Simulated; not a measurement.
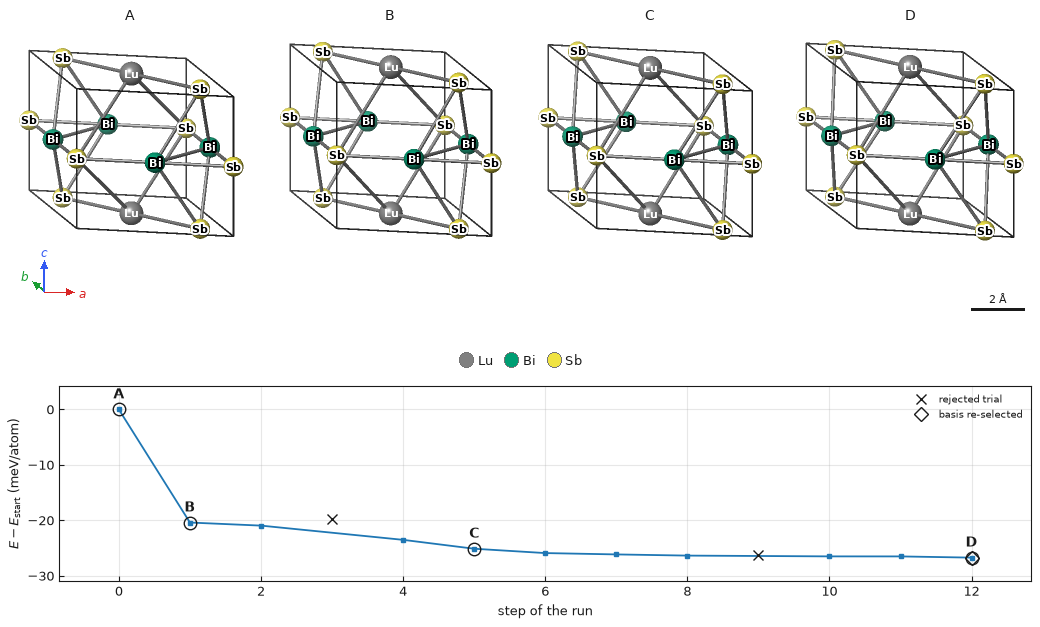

Frames of a relaxation of solid LuBi$_{2}$Sb$_{3}$ (built on the CeAl2Cu3-65 type type), marked on the history of the run. The picture is a ball-and-stick view of the cell of the calculation, seen slightly off an axis.

The calculation used DFT, r2SCAN+rVV10, plane waves, PAW.

The input:
```yaml
crystal:
  lattice:
    - [3.1296556207, -5.2819922241, 0.0]
    - [3.1296556207, 5.2819922241, 0.0]
    - [0.0, 0.0, 5.5293811923]
  atoms:
    - { symbol: Lu, position: [0.5, 0.5, 0.0] }
    - { symbol: Bi, position: [0.0, 0.5, 0.5] }
    - { symbol: Bi, position: [0.5, 0.0, 0.5] }
    - { symbol: Sb, position: [0.1629972953, 0.8370027047, 0.0] }
    - { symbol: Sb, position: [0.8370027047, 0.1629972953, 0.0] }
    - { symbol: Sb, position: [0.0, 0.0, 0.5] }
kpoints:
  mp_grid: { grid: [6, 6, 6] }
hamiltonian:
  xc: r2scan
  dispersion: rvv10
scf:
  occupations: { method: fermi_dirac, width: 0.03 }
relax:
  f_tol: 0.01
  cell: {}
  max_steps: 120
```

Launched with:
```bash
dft run input.yaml --threads 2 --pin off --max-ram 2211MiB --backend cpu --events-out ev --progress --plain --runs-dir out
```

> Describe the path.

After 9 accepted moves (12 points after the start) the energy has fallen by 26.7 meV per atom. The largest force component goes from 0.029 to 0.00026 eV/Å. Pressure: 0.83 GPa at the start and 0.01 GPa at the end. The line search rejected the trial steps at points 3, 9 of the run, counted from 0. The SCF was repeated once at an unchanged geometry on a basis and grid sized afresh for the cell, which shifted the energy by 0.2 meV per atom at most. The largest moves relative to the cell, 0.26 Å, are those of Sb4 and Sb5. Sb4 goes along [−1 1 0]. Bi and Lu stay in place. The volume changes by +4.0 %, with a = b 6.140 → 6.168 Å (+0.5 %), c 5.529 → 5.816 Å (+5.2 %), γ 118.7° → 120.8°. Some distances before and after: Sb4–Sb5 3.444 → 2.972 Å, Lu1–Sb4 3.560 → 3.877 Å, Bi2–Sb4 3.307 → 3.494 Å, Lu1–Sb4 (another image) 3.572 → 3.391 Å. Among the angles between lasting bonds that change: Sb4–Lu1–Sb4 122.4° → 128.0°, Sb4–Lu1–Sb4 118.8° → 116.0°, Sb4–Lu1–Sb5 61.2° → 64.0°. The space group stays Cmmm (No. 65). Energy changes below include the shifts from bases selected anew. From step 0 to 1: volume +2.1 %, energy −20.4 meV per atom. From step 1 to 5: Sb atoms move most (0.18 Å), volume −0.2 %, energy −4.7 meV per atom. From step 5 to 12: Sb atoms move most (0.07 Å), volume +2.0 %, energy −1.6 meV per atom.

The r2SCAN+rVV10 relaxation behind this (6 atoms in its input) took 8.2 min of wall time on 2 threads of Arm Neoverse V2, with a peak memory of 1.5 GiB. The host was shared, and the program was a development build.
